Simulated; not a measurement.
# Formation energy of Ba_Ga in GaN

Ba on a Ga site (Ba_Ga) in GaN (F4̄3m), in a supercell of 54 atoms, by r²SCAN. Formation energies are given with chemical potentials of the pure elements. For Ga that is the Ga-rich limit. Other conditions shift all charge states alike, by an amount that depends on the compounds of Ba too. The solid line is the lowest formation energy, dotted lines continue each charge state, and the slope is the charge.

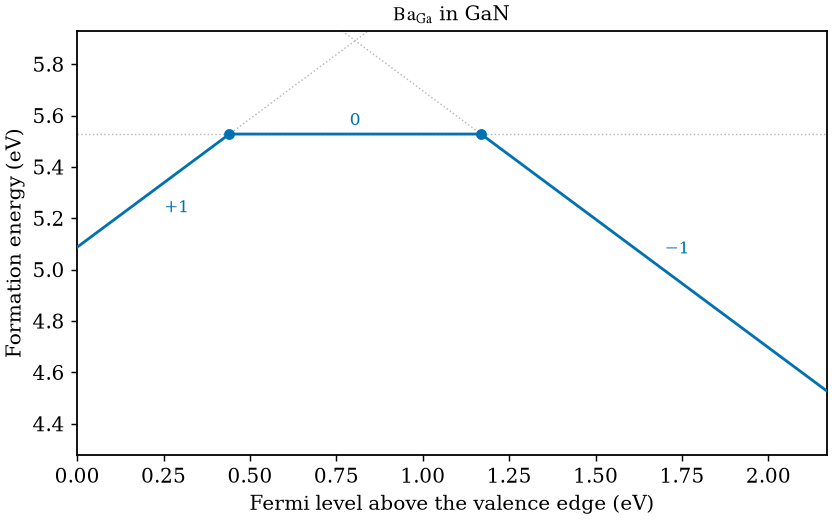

From the valence edge to the conduction edge the lowest charge state goes +1 → 0 → −1. The transition levels are ε(+1/0) = 0.44 eV and ε(0/−1) = 1.17 eV, counted from the valence edge.

| charge state | formation energy at the valence edge (eV) | at the conduction edge (eV) |
| --- | --- | --- |
| +1 | 5.09 | 7.26 |
| 0 | 5.53 | 5.53 |
| −1 | 6.70 | 4.53 |

Charge states from +1 to −1 were run. Charged states carry corrections for the periodic images and the potential's zero, of up to 0.57 eV. The gap is 2.17 eV in r²SCAN, as a rule still less than the measured one. Ba is taken from the pure element. If one of its compounds is more stable under these conditions, the defect costs more, by the same amount in every charge state.

Unless a measurement is named, the values are calculated.

Measured cost of this study's runs, whether or not they are used above, all on 4 threads of Arm Neoverse V2, shared host:

| run | level | formula | atoms | charge | k-mesh | cutoff | runs | wall time |
| --- | --- | --- | --- | --- | --- | --- | --- | --- |
| relaxation of atoms | r2SCAN | BaGa26N27 | 54 | -1 | 2×2×2 | 500 eV | 1 | 4.9 min |
| relaxation of atoms | r2SCAN, spin-polarised | BaGa26N27 | 54 | 0 | 2×2×2 | 500 eV | 1 | 22 min |
| relaxation of atoms | r2SCAN | BaGa26N27 | 54 | +1 | 2×2×2 | 500 eV | 1 | 10 min |
| relaxation of atoms | r2SCAN, spin-polarised | BaGa26N27 | 54 | +1 | 2×2×2 | 500 eV | 1 | 22 min |
| relaxation of atoms | r2SCAN | GaN | 2 | 0 | 6×6×6 | 500 eV | 1 | 1.4 s |
| SCF, from a saved state | r2SCAN | BaGa26N27 | 54 | -1 | 2×2×2 | 500 eV | 1 | 57 s |
| SCF, from a saved state | r2SCAN, spin-polarised | BaGa26N27 | 54 | 0 | 2×2×2 | 500 eV | 3 | 3.9 to 7.4 min each |
| SCF and fields at the nuclei, from a saved state | r2SCAN, spin-polarised | BaGa26N27 | 54 | 0 | 2×2×2 | 500 eV | 1 | 2.2 min |
| SCF, from a saved state | r2SCAN | BaGa26N27 | 54 | +1 | 2×2×2 | 500 eV | 1 | 55 s |
| SCF and fields at the nuclei, from a saved state | r2SCAN, spin-polarised | BaGa26N27 | 54 | +1 | 2×2×2 | 500 eV | 1 | 2 min |
| SCF and bands | r2SCAN | GaN | 2 | 0 | 6×6×6 | 500 eV | 1 | 1.4 s |
| place-levels (post-processing) | r2SCAN | BaGa26N27 | 54 | 0 | – | – | 1 | 0.36 s |

Each time is that of one step. Some steps read the files of earlier runs, which need not all be listed here.
